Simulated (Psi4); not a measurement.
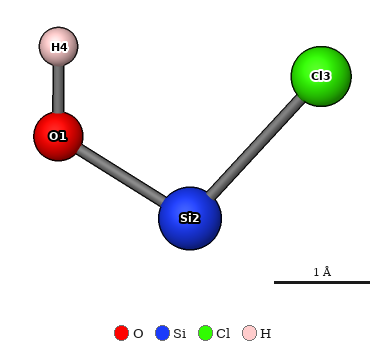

*The structure (ball-and-stick view, seen at an oblique angle; atoms are numbered from 1 in the order of the input).*

## Polarizability calculation, with input and output: SiHClO

SiHClO, SMILES O[Si]Cl, computed with HF/cc-pwCVQZ, RHF (Psi4 1.11).

The geometry comes from this level: PBE0-D4/def2-TZVP.

## Input file (clhosi.py)
```python
import psi4

psi4.set_memory(1600000000)
psi4.set_num_threads(1)
psi4.set_output_file('run.log', False)

geom = psi4.geometry("""
O     -1.72305228     0.85075470    -0.58335845
Si    -0.82051908    -1.49231672     1.22265280
Cl     3.14129174    -1.32469801     0.79633059
H     -0.49284057     1.85268749    -1.47398638
units au
symmetry c1
""")

options = {'basis': 'cc-pwCVQZ', 'puream': True, 'scf_type': 'df'}
psi4.set_options(options)

E, wfn = psi4.properties("hf", properties=['dipole_polarizabilities'], molecule=geom, return_wfn=True)
print('E =', round(E, 9))
for k, v in sorted(psi4.core.scalar_variables().items()):
    print(f'{k:45s} {v:18.10f}')
```

Run on 1 thread of Intel Xeon (Sapphire Rapids), 64 GiB of memory available, shared host.

Run as:
```bash
python clhosi.py
```

## The program's output
```
h
    h
    h

    -----------------------------------------------------------------------

    Memory:     1.5 GiB
    Threads:    1
                ecpint, einsums, f̶o̶r̶t̶e̶, gauxc, gcp, g̶d̶m̶a̶, geometric, g̶p̶u̶_̶d̶f̶c̶c̶,
                i̶n̶t̶e̶g̶r̶a̶t̶o̶r̶x̶x̶, i̶p̶i̶, libefp, m̶d̶i̶, m̶p̶2̶d̶, m̶r̶c̶c̶, ooo,
                o̶p̶e̶n̶f̶e̶r̶m̶i̶o̶n̶p̶s̶i̶4̶, pcmsolver, p̶s̶i̶4̶f̶o̶c̶k̶c̶i̶, p̶s̶i̶x̶a̶s̶,
                p̶y̶e̶i̶n̶s̶u̶m̶s̶, r̶e̶s̶p̶, s̶i̶m̶i̶n̶t̶, s̶n̶s̶m̶p̶2̶,
                v̶2̶r̶d̶m̶_̶c̶a̶s̶s̶c̶f̶

   => Loading Basis Set <=

    Name: CC-PWCVQZ
    Role: ORBITAL
    Keyword: BASIS

         ---------------------------------------------------------
                                   SCF
                              RHF Reference
                        1 Threads,   1525 MiB Core
         ---------------------------------------------------------

  ==> Geometry <==

    Molecular point group: c1
    Full point group: C1

    Geometry (in Bohr), charge = 0, multiplicity = 1:

       Center              X                  Y                   Z               Mass
    ------------   -----------------  -----------------  -----------------  -----------------
         O           -2.458963285376     1.758822444233    -1.224227679409    15.994914619570
         SI          -1.556430085376    -0.584248975767     0.581783570591    27.976926534650
         CL           2.405380734624    -0.416630265767     0.155461360591    34.968852682000
         H           -1.228751575376     2.760755234233    -2.114855609409     1.007825032230

  Running in c1 symmetry.

  Rotational constants: A =      0.72466  B =      0.15170  C =      0.12544 [cm^-1]
  Rotational constants: A =  21724.85914  B =   4547.83275  C =   3760.59775 [MHz]
  Nuclear repulsion =  131.427828356113906

  Charge       = 0
  Multiplicity = 1
  Electrons    = 40
  Nalpha       = 20
  Nbeta        = 20

  ==> Algorithm <==

  SCF Algorithm Type is DF.
  DIIS enabled.
  MOM disabled.
  Fractional occupation disabled.
  Guess Type is SAD.
  Energy threshold   = 1.00e-06
  Density threshold  = 1.00e-06
  Integral threshold = 1.00e-12

  ==> Primary Basis <==

  Basis Set: CC-PWCVQZ
    Blend: CC-PWCVQZ
    Number of shells: 92
    Number of basis functions: 332
    Number of Cartesian functions: 417
    Spherical Harmonics?: true
    Max angular momentum: 4

   => Loading Basis Set <=

    Name: (CC-PWCVQZ AUX)
    Role: JKFIT
    Keyword: DF_BASIS_SCF

  ==> Integral Setup <==

  DFHelper Memory: AOs need 0.360 GiB; user supplied 1.118 GiB.
  SCF_SUBTYPE=INCORE selected. In-core MEM_DF algorithm will be used.
  Using in-core AOs.

  ==> MemDFJK: Density-Fitted J/K Matrices <==

    J tasked:                   Yes
    K tasked:                   Yes
    wK tasked:                   No
    Memory [MiB]:              1144
    Algorithm:                 Core
    Schwarz Cutoff:           1E-12
    Mask sparsity (%):      11.1990
    Fitting Condition:        1E-10

   => Auxiliary Basis Set <=

  Basis Set: (CC-PWCVQZ AUX)
    Blend: CC-PVQZ-JKFIT
    Number of shells: 121
    Number of basis functions: 453
    Number of Cartesian functions: 590
    Spherical Harmonics?: true
    Max angular momentum: 5

  Minimum eigenvalue in the overlap matrix is 3.1542039239E-05.
  Reciprocal condition number of the overlap matrix is 4.7339825009E-06.
    Using symmetric orthogonalization.

  ==> Pre-Iterations <==

  SCF Guess: Superposition of Atomic Densities via on-the-fly atomic UHF (no occupation information).

   -------------------------
    Irrep   Nso     Nmo
   -------------------------
     A        332     332
   -------------------------
    Total     332     332
   -------------------------

  ==> Iterations <==

                           Total Energy        Delta E     RMS |[F,P]|

   @DF-RHF iter SAD:  -823.23121993214284   -8.23231e+02   0.00000e+00
   @DF-RHF iter   1:  -823.94447740206544   -7.13257e-01   1.53017e-03 DIIS/ADIIS
   @DF-RHF iter   2:  -823.99617558587522   -5.16982e-02   1.00427e-03 DIIS/ADIIS
   @DF-RHF iter   3:  -824.03114736410782   -3.49718e-02   1.13427e-04 DIIS/ADIIS
   @DF-RHF iter   4:  -824.03189578021636   -7.48416e-04   3.26386e-05 DIIS
   @DF-RHF iter   5:  -824.03199480730393   -9.90271e-05   7.60128e-06 DIIS
   @DF-RHF iter   6:  -824.03200320081623   -8.39351e-06   2.92984e-06 DIIS
   @DF-RHF iter   7:  -824.03200459029551   -1.38948e-06   7.90710e-07 DIIS
   @DF-RHF iter   8:  -824.03200471518812   -1.24893e-07   2.24949e-07 DIIS
  Energy and wave function converged.

  ==> Post-Iterations <==

    Orbital Energies [Eh]
    ---------------------

    Doubly Occupied:

       1A   -104.827133     2A    -68.846267     3A    -20.588200
       4A    -10.554086     5A     -8.020487     6A     -8.019841
       7A     -8.019728     8A     -6.186187     9A     -4.288264
      10A     -4.287885    11A     -4.287154    12A     -1.372396
      13A     -1.091266    14A     -0.766288    15A     -0.635670
      16A     -0.557922    17A     -0.551847    18A     -0.473254
      19A     -0.470123    20A     -0.372054

    Virtual:

      21A      0.037657    22A      0.106044    23A      0.116477
      24A      0.153200    25A      0.197035    26A      0.210867
      27A      0.240687    28A      0.255215    29A      0.292433
      30A      0.300642    31A      0.332801    32A      0.343932
      33A      0.375352    34A      0.380122    35A      0.421264
      36A      0.463280    37A      0.496054    38A      0.522277
      39A      0.522343    40A      0.570591    41A      0.608506
      42A      0.612665    43A      0.634601    44A      0.638941
      45A      0.708319    46A      0.713397    47A      0.755335
      48A      0.814839    49A      0.816908    50A      0.829071
      51A      0.856208    52A      0.869097    53A      0.891995
      54A      0.907522    55A      0.930064    56A      0.942378
      57A      0.949769    58A      0.992445    59A      1.046173
      60A      1.072916    61A      1.075159    62A      1.139177
      63A      1.194939    64A      1.225329    65A      1.265274
      66A      1.363534    67A      1.464186    68A      1.473939
      69A      1.489224    70A      1.489947    71A      1.505099
      72A      1.550461    73A      1.556219    74A      1.559087
      75A      1.622492    76A      1.644008    77A      1.677947
      78A      1.678183    79A      1.687363    80A      1.729997
      81A      1.732809    82A      1.805361    83A      1.865673
      84A      1.946109    85A      1.969332    86A      2.035948
      87A      2.113005    88A      2.152189    89A      2.165345
      90A      2.168069    91A      2.178046    92A      2.243838
      93A      2.260675    94A      2.286159    95A      2.299807
      96A      2.353376    97A      2.355113    98A      2.375920
      99A      2.395621   100A      2.417429   101A      2.442462
     102A      2.468050   103A      2.483280   104A      2.518815
     105A      2.522500   106A      2.588115   107A      2.651295
     108A      2.725781   109A      2.794346   110A      2.850298
     111A      2.867485   112A      2.899099   113A      2.990768
     114A      3.001294   115A      3.068837   116A      3.151234
     117A      3.186888   118A      3.401505   119A      3.432582
     120A      3.547949   121A      3.557758   122A      3.762050
     123A      3.842434   124A      3.855237   125A      3.929449
     126A      3.934684   127A      3.948319   128A      3.983525
     129A      4.013384   130A      4.028005   131A      4.036668
     132A      4.043778   133A      4.071817   134A      4.079115
     135A      4.084867   136A      4.120793   137A      4.156236
     138A      4.224343   139A      4.279353   140A      4.282312
     141A      4.301806   142A      4.311350   143A      4.353088
     144A      4.357037   145A      4.478593   146A      4.511771
     147A      4.543753   148A      4.661278   149A      4.705871
     150A      4.727311   151A      4.791865   152A      4.821916
     153A      4.841972   154A      4.919379   155A      5.097836
     156A      5.206765   157A      5.391882   158A      5.423661
     159A      5.692646   160A      5.743040   161A      5.757762
     162A      5.834208   163A      5.963443   164A      6.124362
     165A      6.140376   166A      6.153460   167A      6.452727
     168A      6.777964   169A      6.881344   170A      6.980906
     171A      7.166753   172A      7.186368   173A      7.229063
     174A      7.266812   175A      7.347172   176A      7.415589
     177A      7.460327   178A      7.575079   179A      7.689177
     180A      7.710888   181A      8.100927   182A      8.168754
     183A      8.189614   184A      8.285685   185A      8.460241
     186A      8.735485   187A      8.750011   188A      8.938423
     189A      9.097189   190A      9.144246   191A      9.179585
     192A      9.208910   193A      9.226875   194A      9.236624
     195A      9.271502   196A      9.356499   197A      9.366227
     198A      9.413944   199A      9.441205   200A      9.498969
     201A      9.504947   202A      9.678550   203A      9.713115
     204A      9.843217   205A     10.445764   206A     10.611606
     207A     10.637702   208A     10.648762   209A     10.681041
     210A     10.750719   211A     10.802926   212A     10.960217
     213A     11.196069   214A     11.284324   215A     11.404978
     216A     11.578007   217A     11.669070   218A     11.692568
     219A     11.778622   220A     11.817993   221A     12.113732
     222A     12.195837   223A     12.296168   224A     12.553281
     225A     12.558500   226A     12.607875   227A     12.619806
     228A     12.633837   229A     12.687540   230A     12.708964
     231A     12.749818   232A     12.757254   233A     12.789202
     234A     12.863815   235A     13.703273   236A     14.306081
     237A     14.400117   238A     14.898317   239A     14.899088
     240A     14.900650   241A     14.902579   242A     14.939403
     243A     14.949668   244A     15.009704   245A     15.064766
     246A     15.086530   247A     15.416586   248A     15.932151
     249A     16.371134   250A     16.406319   251A     16.510642
     252A     16.601319   253A     16.748372   254A     17.099441
     255A     17.141117   256A     17.385009   257A     17.665030
     258A     28.588812   259A     28.666707   260A     29.106919
     261A     30.250233   262A     30.333189   263A     30.343941
     264A     30.411802   265A     30.442951   266A     30.547822
     267A     30.825458   268A     30.839501   269A     30.850736
     270A     30.855026   271A     30.908100   272A     30.969169
     273A     31.052318   274A     31.290210   275A     31.829280
     276A     31.999573   277A     39.458128   278A     39.556750
     279A     39.870158   280A     40.063054   281A     40.828436
     282A     46.739851   283A     47.321754   284A     47.350252
     285A     47.780060   286A     48.829224   287A     48.843353
     288A     48.903450   289A     48.966523   290A     49.229077
     291A     49.308455   292A     49.326468   293A     49.459019
     294A     49.497211   295A     49.519914   296A     49.663011
     297A     49.769573   298A     51.514100   299A     53.448255
     300A     53.451057   301A     53.468812   302A     53.474186
     303A     53.511445   304A     53.519512   305A     53.535464
     306A     85.913110   307A     90.483524   308A     90.859730
     309A     90.860066   310A     90.874599   311A     90.921123
     312A     90.948563   313A     91.062553   314A     91.672005
     315A     93.939415   316A     94.342017   317A     94.510913
     318A    140.534875   319A    140.594486   320A    140.789611
     321A    140.907449   322A    141.373638   323A    145.208842
     324A    145.234887   325A    145.638138   326A    165.029791
     327A    254.130794   328A    294.830635   329A    295.140659
     330A    295.751834   331A    442.643474   332A    673.214838

    Final Occupation by Irrep:
              A
    DOCC [    20 ]
    NA   [    20 ]
    NB   [    20 ]

  @DF-RHF Final Energy:  -824.03200471518812

   => Energetics <=

    Nuclear Repulsion Energy =            131.4278283561139062
    One-Electron Energy =               -1402.4875558286630621
    Two-Electron Energy =                 447.0277227573610048
    Total Energy =                       -824.0320047151881226

Computation Completed

Properties will be evaluated at   0.000000,   0.000000,   0.000000 [a0]

Properties computed using the HF density matrix

 Multipole Moments:

 ------------------------------------------------------------------------------------
     Multipole            Electronic (a.u.)      Nuclear  (a.u.)        Total (a.u.)
 ------------------------------------------------------------------------------------

 L = 1.  Multiply by 2.5417464519 to convert [e a0] to [Debye]
 Dipole X            :          1.7056055           -1.7990066           -0.0934010
 Dipole Y            :         -1.2913842            1.5691346            0.2777504
 Dipole Z            :          0.9061190           -1.1208639           -0.2147449
 Magnitude           :                                                    0.3632966

 ------------------------------------------------------------------------------------

         ---------------------------------------------------------
                       CPSCF Linear Response Solver
         ---------------------------------------------------------

   ==> Requested Responses <==

    Dipole polarizabilities

   ==> Coupled-Perturbed RHF Solver <==

    Maxiter             =         100
    Convergence         =   1.000E-06
    Number of equations =           3
   -----------------------------------------------------
     Iter   Residual RMS      Max RMS  Remain  Time [s]
   -----------------------------------------------------
    Guess      2.179e+00    2.245e+00       3         1
        1      8.887e-01    9.597e-01       3         2
        2      3.111e-01    3.557e-01       3         3
        3      1.036e-01    1.166e-01       3         4
        4      4.620e-02    5.123e-02       3         4
        5      1.615e-02    1.742e-02       3         5
        6      4.714e-03    5.188e-03       3         6
        7      1.287e-03    1.528e-03       3         6
        8      3.587e-04    4.299e-04       3         7
        9      1.279e-04    1.489e-04       3         8
       10      2.983e-05    3.599e-05       3         8
       11      9.996e-06    1.119e-05       3         9
       12      3.345e-06    3.557e-06       3        10
       13      6.605e-07    6.833e-07       0        11
   -----------------------------------------------------

    Solver has converged.

   ==> Response Properties <==

    => Dipole polarizabilities <=

              X          Y          Z
    ----- ---------- ---------- ----------
      X     53.36238   -0.24197   -0.99691
      Y     -0.24197   38.68093   -1.14320
      Z     -0.99690   -1.14320   38.21421

	total time  =         18 seconds =       0.30 minutes
```

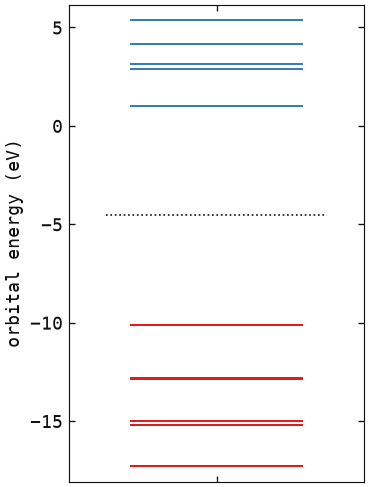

*Orbital energies near the frontier; the dotted line parts filled from empty levels, and levels within 0.02 eV of each other stand side by side.*

Highest filled −10.12 eV, lowest empty 1.02 eV, 11.14 eV apart.

## Results in brief

| quantity | value |
| --- | --- |
| outcome | converged |
| total energy | −824.032005 hartree |
| basis functions | 332 |
| HOMO | −10.12 eV |
| LUMO | 1.02 eV |
| dipole moment | 0.92 D |
| wall time | 19 s |
| peak memory | 0.73 GiB |
